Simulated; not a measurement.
# What TiSi (model cell, started as CsCl type) distorts into, part 2 of 3

Wanted: the energy along a soft mode of TiSi (model cell, started as CsCl type) and the structure at the end.

DFT PBEsol, scalar-relativistic, plane waves, PAW.

So far, highest frequency on the path or at a solved wavevector (cm⁻¹): step 2 (the dispersion) 305. Also lowest frequency on the path (cm⁻¹): step 2 -194.

The structure was built from a prototype and need not be the compound's stable phase.

## (5) Energy along the mode, all amplitudes (two of the runs are shown above)

An imaginary frequency means negative curvature, so the energy should fall and then rise again as anharmonic terms take over.

This step gave:

```
depth at the lowest point sampled  : 72.89 meV/atom
largest atomic shift at that point : 0.32 Å
```

Table of energy from the parent by largest atomic shift:

| largest atomic shift (Å) | energy from the parent (meV/atom) |
| --- | --- |
| 0.000 | 0 |
| 0.040 | -3.01 |
| 0.080 | -11.5 |
| 0.140 | -30.4 |
| 0.220 | -57.8 |
| 0.320 | -72.9 |
| 0.450 | -21.1 |
| 0.600 | 193 |

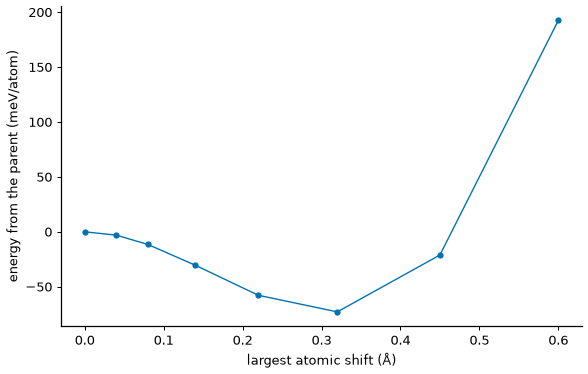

Energy from the parent, plotted against largest atomic shift.

Displacement at unit largest shift by atom:

| atom | x (Å) | y (Å) | z (Å) | size |
| --- | --- | --- | --- | --- |
| Ti1 | 0.000 | 0.641 | 0.370 | 0.740 |
| Ti2 | 0.000 | -0.641 | -0.370 | 0.740 |
| Si3 | 0.000 | -0.500 | -0.866 | 1.000 |
| Si4 | 0.000 | 0.500 | 0.866 | 1.000 |

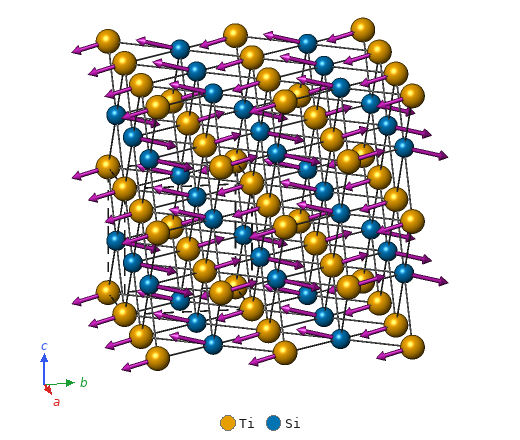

Displacement at unit largest shift as arrows, the longest 1.000 Å. 3×2×2 cells are drawn. Some periodic images of atoms are drawn too.

The lowest of the steps tried is at 0.32 Å, 72.9 meV/atom below the parent; the bottom of the well need not coincide with a step.

## (6) Relaxing from the distorted cell

Starting from the lowest point found, all atoms and the cell are let go, so that strain and other modes of the same symmetry can join in.

input.yaml

```yaml
crystal:
  lattice:
    - [-3.0785452698, 0.0, 0.0]
    - [0.0, -3.0785452698, -3.0785452698]
    - [0.0, -3.0785452698, 3.0785452698]
  atoms:
    - { symbol: Ti, position: [0.0, -0.0525764656, -0.0140719504] }
    - { symbol: Ti, position: [0.0, 0.5525764656, 0.5140719504] }
    - { symbol: Si, position: [0.5, 0.0710012465, 0.4809967062] }
    - { symbol: Si, position: [0.5, 0.4289987535, 0.0190032938] }
kpoints:
  mp_grid: { grid: [12, 8, 8] }
hamiltonian:
  xc: pbesol
scf:
  occupations: { method: methfessel_paxton, width: 0.15 }
output:
  forces: true
  stress: true
  eigenvalues: true
relax:
  adjacent_minimum: "off"
  f_tol: 0.002
  max_steps: 120
  cell: { stress_tol: 0.03 }
```

Command:

```sh
$ dft run input.yaml --threads 4 --pin off --max-ram 7168MiB --backend cpu --events-out ev --progress --plain --runs-dir out
```

Numbers of over 12 decimals in the logs are rounded to 6 here.

What it wrote:

```text
[...]
Crystal: 4 atoms, lattice volume = 58.353 Å³
Basis set: ecut = 420 eV, 1139 PW (Γ), exchange–correlation on 48×60×60 points (8 copies of the dense FFT grid, shifted against one another)
Bands: 20, of which v1, the nominal top of the filled ones, is band 16 counted from 1 (15 counted from 0)
Symmetry: 4 space group operations
[...]
k-points: 238 of 768
[...]
SCF iter   1: F=—  HF=-6192.489060 eV  |F-HF|=—  |Δ(HF+E_count)|=         —  Δρ=7.21e-3  dr2=2.82e-2  ethr=1.77e-3  ⟨swp⟩=5.2  Hψ=22338  notcnv=0
[...]
SCF iter   6: F=-6192.479854 eV  HF=-6192.479854 eV  |F-HF|=2.42e-8  |Δ(HF+E_count)|=   1.21e-7  S|Δr|=    0.00e0  Δρ=8.32e-6  dr2=3.24e-8  ethr=3.13e-10  ⟨swp⟩=5.2  Hψ=19945  notcnv=0
SCF 1 converged in 6 iterations: F = -6192.479854 eV  dr2 = 3.24e-8
[...]
relax step   1: F+E_penalty+E_count = -6192.47985367 eV  Δ(F+E_penalty+E_count) = +0.000e0 eV  max|allowed force component| = 2.146e-1 eV/Å  Δτ_max = 0.0000 Å  P = -1.841 GPa  Ω = 58.353 Å³  (6 SCF iters, dr2 threshold 1.00e-7 eV, accepted)
Crystal: 4 atoms, lattice volume = 56.967 Å³
Basis set: ecut = 420 eV, 1111 PW (Γ), exchange–correlation on 48×60×60 points (8 copies of the dense FFT grid, shifted against one another)
[...]
SCF iter   6: F=-6192.559549 eV  HF=-6192.559549 eV  |F-HF|=9.33e-9  |Δ(HF+E_count)|=   3.09e-7  S|Δr|=    0.00e0  Δρ=8.70e-6  dr2=2.96e-8  ethr=1.25e-9  ⟨swp⟩=6.0  Hψ=22377  notcnv=0
SCF 2 converged in 6 iterations: F = -6192.559549 eV  dr2 = 2.96e-8
relax step   2: F+E_penalty+E_count = -6192.55954930 eV  Δ(F+E_penalty+E_count) = -7.970e-2 eV  max|allowed force component| = 1.488e-1 eV/Å  Δτ_max = 0.0258 Å  P = +1.445 GPa  Ω = 56.967 Å³  energy of the carried Pulay correction = +2.167e-4 eV  (6 SCF iters, dr2 threshold 4.00e-7 eV, accepted)
Crystal: 4 atoms, lattice volume = 55.542 Å³
Basis set: ecut = 420 eV, 1073 PW (Γ), exchange–correlation on 48×60×60 points (8 copies of the dense FFT grid, shifted against one another)
[...]
SCF iter   6: F=-6192.760272 eV  HF=-6192.760272 eV  |F-HF|=1.94e-8  |Δ(HF+E_count)|=   6.88e-7  S|Δr|=    0.00e0  Δρ=1.24e-5  dr2=6.20e-8  ethr=1.25e-9  ⟨swp⟩=7.2  Hψ=25329  notcnv=0
SCF 3 converged in 6 iterations: F = -6192.760272 eV  dr2 = 6.20e-8
relax step   3: F+E_penalty+E_count = -6192.76027166 eV  Δ(F+E_penalty+E_count) = -2.007e-1 eV  max|allowed force component| = 4.539e-1 eV/Å  Δτ_max = 0.0323 Å  P = +4.975 GPa  Ω = 55.542 Å³  energy of the carried Pulay correction = +4.448e-4 eV  (6 SCF iters, dr2 threshold 4.00e-7 eV, accepted)
[... from here on, the SCF cycles and remarks between the steps are left out ...]
relax step   4: F+E_penalty+E_count = -6192.99920946 eV  Δ(F+E_penalty+E_count) = -2.389e-1 eV  max|allowed force component| = 7.469e-1 eV/Å  Δτ_max = 0.0342 Å  P = +6.505 GPa  Ω = 54.656 Å³  energy of the carried Pulay correction = +5.897e-4 eV  (6 SCF iters, dr2 threshold 4.00e-7 eV, accepted)
relax step   5: F+E_penalty+E_count = -6193.21501339 eV  Δ(F+E_penalty+E_count) = -2.158e-1 eV  max|allowed force component| = 2.499e-1 eV/Å  Δτ_max = 0.1047 Å  P = +0.415 GPa  Ω = 56.135 Å³  energy of the carried Pulay correction = +3.492e-4 eV  (6 SCF iters, dr2 threshold 4.00e-7 eV, accepted)
relax step   6: F+E_penalty+E_count = -6193.24848672 eV  Δ(F+E_penalty+E_count) = -3.347e-2 eV  max|allowed force component| = 8.059e-2 eV/Å  Δτ_max = 0.0560 Å  P = -0.624 GPa  Ω = 56.543 Å³  energy of the carried Pulay correction = +2.841e-4 eV  (6 SCF iters, dr2 threshold 4.00e-7 eV, accepted)
relax step   7: F+E_penalty+E_count = -6193.25096327 eV  Δ(F+E_penalty+E_count) = -2.477e-3 eV  max|allowed force component| = 8.524e-2 eV/Å  Δτ_max = 0.0042 Å  P = +0.261 GPa  Ω = 56.229 Å³  energy of the carried Pulay correction = +3.342e-4 eV  (5 SCF iters, dr2 threshold 4.00e-7 eV, accepted)
relax step   8: F+E_penalty+E_count = -6193.25204790 eV  Δ(F+E_penalty+E_count) = -1.085e-3 eV  max|allowed force component| = 8.612e-3 eV/Å  Δτ_max = 0.0062 Å  P = +0.055 GPa  Ω = 56.305 Å³  energy of the carried Pulay correction = +3.220e-4 eV  (4 SCF iters, dr2 threshold 4.00e-7 eV, accepted)
relax step   9: F+E_penalty+E_count = -6193.25206735 eV  Δ(F+E_penalty+E_count) = -1.945e-5 eV  max|allowed force component| = 2.210e-3 eV/Å  Δτ_max = 0.0005 Å  P = +0.019 GPa  Ω = 56.317 Å³  energy of the carried Pulay correction = +3.201e-4 eV  (3 SCF iters, dr2 threshold 5.66e-8 eV, accepted)
relax step  10: F+E_penalty+E_count = -6193.25206775 eV  Δ(F+E_penalty+E_count) = -4.057e-7 eV  max|allowed force component| = 6.295e-5 eV/Å  Δτ_max = 0.0001 Å  P = -0.001 GPa  Ω = 56.323 Å³  energy of the carried Pulay correction = +3.191e-4 eV  (4 SCF iters, dr2 threshold 3.37e-9 eV, accepted)
relax step  11: F+E_penalty+E_count = -6193.26751828 eV  Δ(F+E_penalty+E_count) = -1.545e-2 eV  max|allowed force component| = 1.256e-2 eV/Å  Δτ_max = 0.0000 Å  P = +0.454 GPa  Ω = 56.323 Å³  stress off target by 1.21e0 GPa  SCF on the basis re-selected at this cell (its energy is not comparable with the rows above)  (7 SCF iters)
relax step  12: F+E_penalty+E_count = -6193.26880095 eV  Δ(F+E_penalty+E_count) = -1.283e-3 eV  max|allowed force component| = 5.697e-3 eV/Å  Δτ_max = 0.0042 Å  P = +0.100 GPa  Ω = 56.458 Å³  energy of the carried Pulay correction = -2.438e-5 eV  (4 SCF iters, dr2 threshold 4.00e-7 eV, accepted)
relax step  13: F+E_penalty+E_count = -6193.26887631 eV  Δ(F+E_penalty+E_count) = -7.536e-5 eV  max|allowed force component| = 1.211e-3 eV/Å  Δτ_max = 0.0020 Å  P = +0.001 GPa  Ω = 56.498 Å³  energy of the carried Pulay correction = -3.214e-5 eV  (4 SCF iters, dr2 threshold 1.35e-7 eV, accepted)
[...]
SCF iter   5: F=-6193.268914 eV  HF=-6193.268914 eV  |F-HF|=1.82e-12  |Δ(HF+E_count)|=  1.66e-10  S|Δr|=    0.00e0  Δρ=1.04e-7  dr2=3.63e-12  ethr=1.00e-12  ⟨swp⟩=3.9  Hψ=21001  notcnv=0
SCF 14 converged in 5 iterations: F = -6193.268914 eV  dr2 = 3.63e-12
relax step  14: F+E_penalty+E_count = -6193.26891403 eV  Δ(F+E_penalty+E_count) = -3.772e-5 eV  max|allowed force component| = 1.204e-3 eV/Å  Δτ_max = 0.0000 Å  P = +0.003 GPa  Ω = 56.498 Å³  stress off target by 1.58e-2 GPa  SCF on the basis re-selected at this cell (its energy is not comparable with the rows above)  (5 SCF iters)
[...]
SCF converged after 5 iterations
[...]
Free energy (F): -6193.268914 eV
[...]
Internal energy: -6193.269492 eV  (E = F + TS)
E sigma→0 (E₀):  -6193.269059 eV
Entropy (-TS):   0.000578 eV (0.145 meV/atom)
Fermi energy:    13.984750 eV
[...]
--- Forces (eV/Å), atoms counted from 1 ---
  atom   1  Ti     0.00000000    -0.00120435    -0.00006912
  atom   2  Ti     0.00000000     0.00120435     0.00006912
  atom   3  Si     0.00000000     0.00002746     0.00028987
  atom   4  Si     0.00000000    -0.00002746    -0.00028987
  max |Σ_I F_I| component: 0.00e0 eV/Å
--- Stress (GPa, compression-positive) ---
       -0.012061       0.000000       0.000000
        0.000000       0.015643       0.001323
        0.000000       0.001323       0.004187
  P = ⅓ Tr σ = 0.0026 GPa (0.026 kbar)
--- Band table (eV; the first three rows and the last of 238) ---
  k-point 0: bands = [... 12 lower, 11.1412, 11.9247, 12.4203, 12.5270, 15.6351, 15.8764, 16.0114, 16.4505]
  k-point 1: bands = [... 12 lower, 11.1719, 11.9750, 12.3931, 12.7304, 15.5141, 15.8908, 15.9904, 16.4210]
  k-point 2: bands = [... 12 lower, 10.7889, 12.1372, 12.4717, 12.9481, 15.3196, 15.9036, 15.9606, 16.3507]
  k-point 237: bands = [... 12 lower, 10.9011, 11.0684, 12.4720, 12.8278, 14.1062, 14.1411, 14.3946, 15.0060]
--- Relaxed structure (12 steps of the walk, 12 accepted, 2 SCFs on fresh bases) ---
  F+E_penalty+E_count = -6193.26891403 eV   max|allowed force component| = 1.204e-3 eV/Å   (the final SCF, on the basis selected at the relaxed cell)
  cell:  # Å, volume = 56.4979 Å³
    - [-2.681898, 0.0, 0.0]
    - [0.0, -3.606257, -2.920776]
    - [0.0, -3.606295, 2.920813]
  atoms:
    - { symbol: Ti, position: [0.0, -0.039190, -0.039186] }
    - { symbol: Ti, position: [0.0, 0.539190, 0.539186] }
    - { symbol: Si, position: [0.500000, 0.043583, 0.456419] }
    - { symbol: Si, position: [0.500000, 0.456417, 0.043581] }
```

Elapsed: 50 s, on 4 threads of Arm Neoverse V2, shared host; peak memory 0.55 GiB; 3.2 min of CPU time.

Relaxation path:

| step | energy less that of the first step (eV) | largest force component (eV/Å) | pressure (GPa) | volume (Å³) |
| --- | --- | --- | --- | --- |
| 1 | 0.0000 | 0.2145 | -1.84 | 58.35 |
| 2 | -0.0797 | 0.1488 | 1.45 | 56.97 |
| 3 | -0.2804 | 0.4539 | 4.98 | 55.54 |
| 4 | -0.5194 | 0.7469 | 6.51 | 54.66 |
| 5 | -0.7352 | 0.2499 | 0.42 | 56.13 |
| 6 | -0.7686 | 0.0806 | -0.62 | 56.54 |
| 7 | -0.7711 | 0.0852 | 0.26 | 56.23 |
| 8 | -0.7722 | 0.0086 | 0.06 | 56.30 |
| 9 | -0.7722 | 0.0022 | 0.02 | 56.32 |
| 10 | -0.7722 | 0.0001 | 0.00 | 56.32 |
| 11* | -0.7877 | 0.0126 | 0.45 | 56.32 |
| 12 | -0.7889 | 0.0057 | 0.10 | 56.46 |
| 13 | -0.7890 | 0.0012 | 0.00 | 56.50 |
| 14* | -0.7891 | 0.0012 | 0.00 | 56.50 |

Relaxation steps marked * repeat the geometry before them on a plane-wave basis chosen anew for their cell, so energy and pressure can jump there.

Forces are held to the 4 operations that the run works with; a distortion that breaks them can't arise in this run.

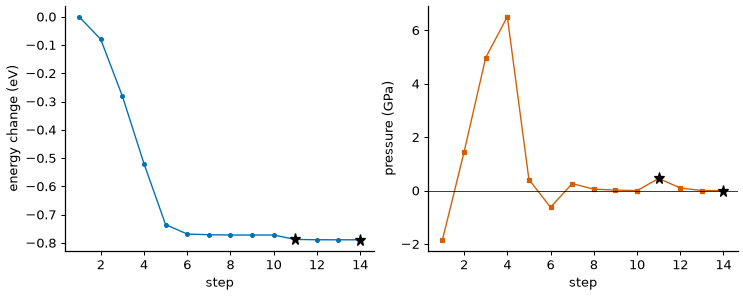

Energy and pressure along the relaxation. Stars mark steps on a basis chosen anew.

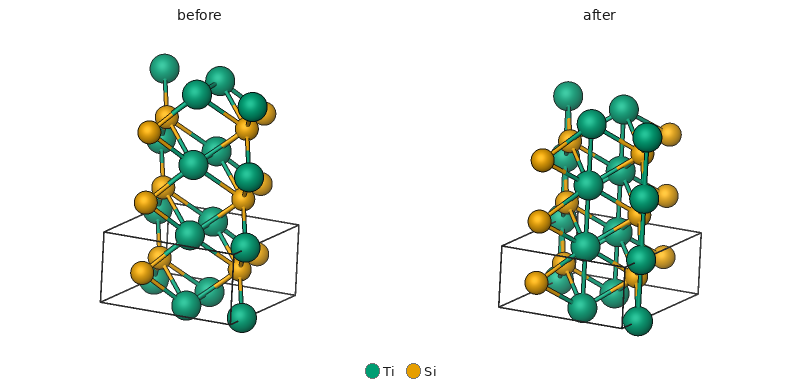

Before and after, at one scale.

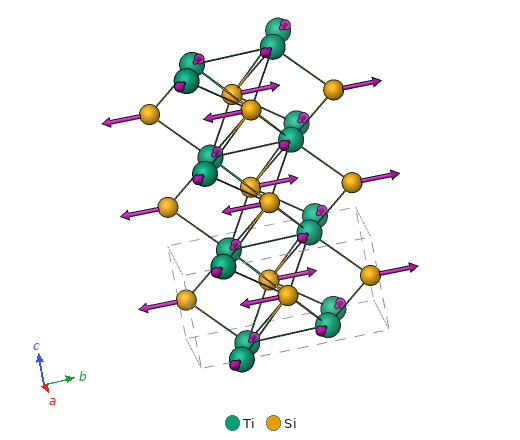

Displacements in the relaxation, exaggerated, measured against the changing cell; the longest in the cell stands for 0.19 Å. 1×1×3 conventional cells are drawn. Some periodic images of atoms are drawn too.

| cell as run | before | after | change |
| --- | --- | --- | --- |
| a (Å) | 3.079 | 2.682 | -12.9 % |
| b (Å) | 4.354 | 4.641 | +6.6 % |
| c (Å) | 4.354 | 4.641 | +6.6 % |
| α (°) | 90.00 | 78.01 | -13.3 % |
| volume (Å³/atom) | 14.59 | 14.12 | -3.2 % |

The atoms that moved most (Å, as changes of fractional coordinates times the final cell):

| atom | dx | dy | dz | length |
| --- | --- | --- | --- | --- |
| Si3 | 0.000 | 0.188 | 0.008 | 0.188 |
| Si4 | 0.000 | -0.188 | -0.008 | 0.188 |
| Ti2 | 0.000 | -0.042 | 0.112 | 0.120 |
| Ti1 | 0.000 | 0.042 | -0.112 | 0.120 |

Numbers from this step:

```yaml
pressure: 0.002590 GPa
volume_per_atom: 14.12 Å³
```

The distorted start has space group P2/m; the relaxation ends in Cmmm.

[end of part 2 of 3]

[Logs are printed without paths, hosts, clocks, repeated set-up lines and the standing remarks that a program may print on its own settings, such as how far it seeks lower states.]

[Hosts, paths, dates, database ids (printed as entryN), source tags and the programs' standing remarks are cut or masked in the printed files.]
